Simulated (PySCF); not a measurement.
**H₆NPSi (SMILES N[SiH2]P): density, localisation and related maps**

Input

```
{"job": {"kind": "nmr", "xc": "PBE0", "basis": "pcSseg-1"}, "charge": 0, "multiplicity": 1}
N     -1.369051     0.724902    -0.078214
Si    -0.227766    -0.461828     0.416307
P      1.551859    -0.060759    -0.885644
H     -1.394042     1.015536    -1.042536
H     -2.296929     0.719303     0.310930
H     -0.013359    -0.240271     1.848769
H     -0.599744    -1.869889     0.200785
H      2.398574    -0.884830    -0.170044
H      1.964020     1.063830    -0.198294
```

Launched as:

```sh
OMP_NUM_THREADS=1 python probes_run.py task.json out
```

Geometry: GFN2-xTB.

Method: PySCF 2.14.0, PBE0/pcSseg-1, SCF density, gas phase, non-relativistic.

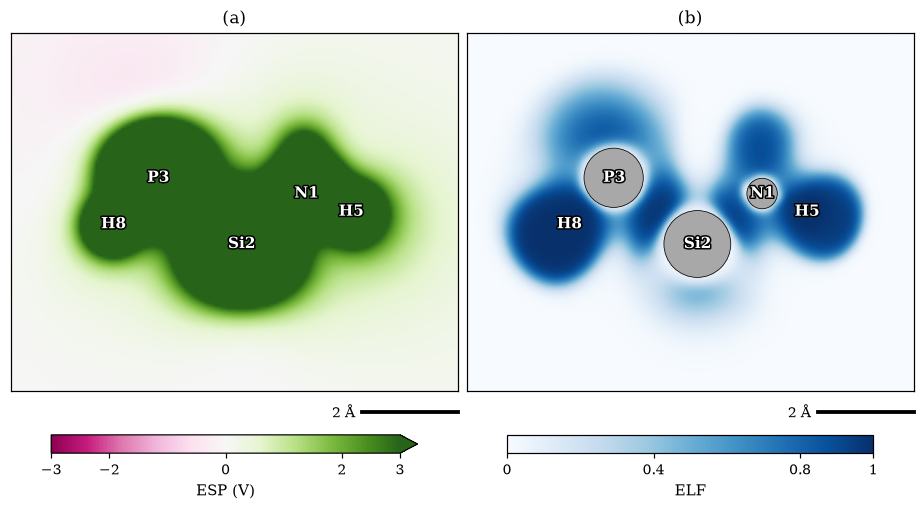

Figure 1. (a) electrostatic potential; (b) ELF on the plane of atoms Si2, N1 and H5. Grey discs cover the atomic cores in the ELF map.

Read the bonding off the picture.

Answer. The section cuts through N, Si, P and H sites. Si–N (1.72 Å): the ELF peaks at about 0.90 between the atoms, as expected for a polar covalent bond. Si–P (2.24 Å): the ELF peaks at about 0.95 between the atoms: a covalent bond. N–H (1.01 Å): the ELF climbs to about 1 towards the hydrogen, as it does in any bond to H: a covalent bond by its length. P–H (1.38 Å): the ELF climbs to about 1 towards the hydrogen. In this plane, outside the dense part of the molecule, the potential is most negative (−0.4 V) near P3.

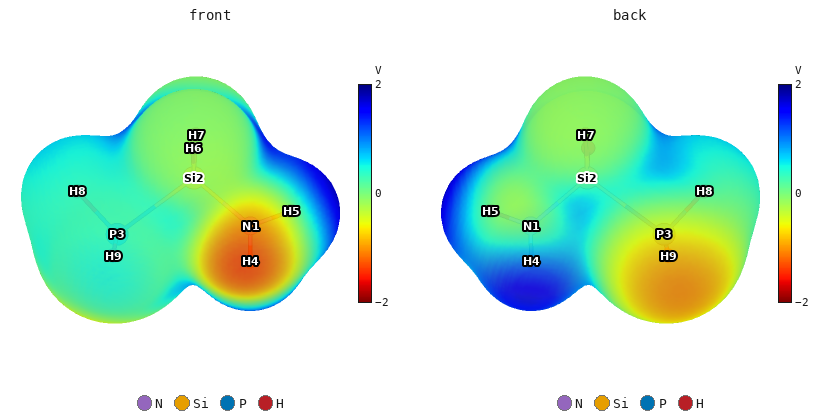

Figure 2. The electrostatic potential painted on the density surface at 0.002 e/bohr³, seen from the front and from behind; the colour scale runs from red (negative) to blue (positive).

Which sites attract a positive test charge, and which a negative one?

Answer. A positive charge is drawn to the negative regions and a negative charge to the positive ones. The most negative region (about −1.3 V) lies over N1, the most positive (about +1.7 V) over H5. N1 is a likely acceptor of a hydrogen bond.

The PBE0/pcSseg-1 NMR shielding run behind this (9 atoms in its input) took 20 s on one thread of Intel Xeon at 2.5 GHz, with a peak memory of 0.41 GiB. The host was shared with other jobs, which can slow a run.
